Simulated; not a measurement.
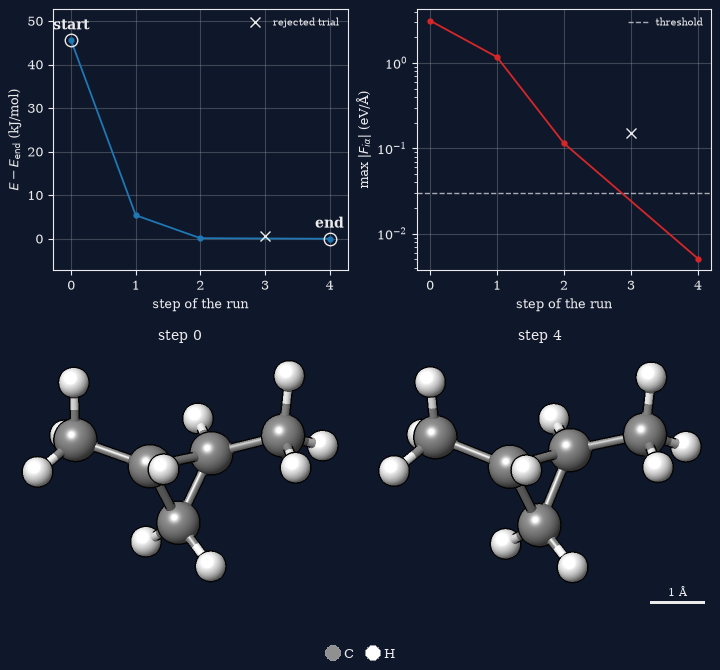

First and last geometry of a relaxation of C5H10 (coarse preliminary run), with the history of the run. The picture is a ball-and-stick view, seen at a tilt.

The start comes from a force field.

Method: RKS PBE-D4/def2-SVP. (force threshold 0.03 eV/Å; at most 200 steps)

> Did the run converge, and what did it change?

It converged. Over 3 accepted moves (4 points after the start) the energy falls by 45.5 kJ/mol. Largest force component: 3.1 eV/Å at the start, 0.0051 eV/Å at the end. The line search rejected the trial step at point 3 of the run, counted from 0. An H atom moves most after the best rigid fit: 0.078 Å. Largest moves by element: H 0.078 Å, C 0.064 Å. Among the contacts that change: C–C 1.437 → 1.515 Å, C–H 1.044 → 1.110 Å, C–C 1.458 → 1.513 Å, C–H 1.059 → 1.102 Å. Among the angles between lasting bonds that change: C–C–C 126.0° → 120.9°, C–C–H 109.4° → 114.4°, C–C–H 106.5° → 111.5°. The run took 12 s on 4 threads of Arm Neoverse N1 (shared host).
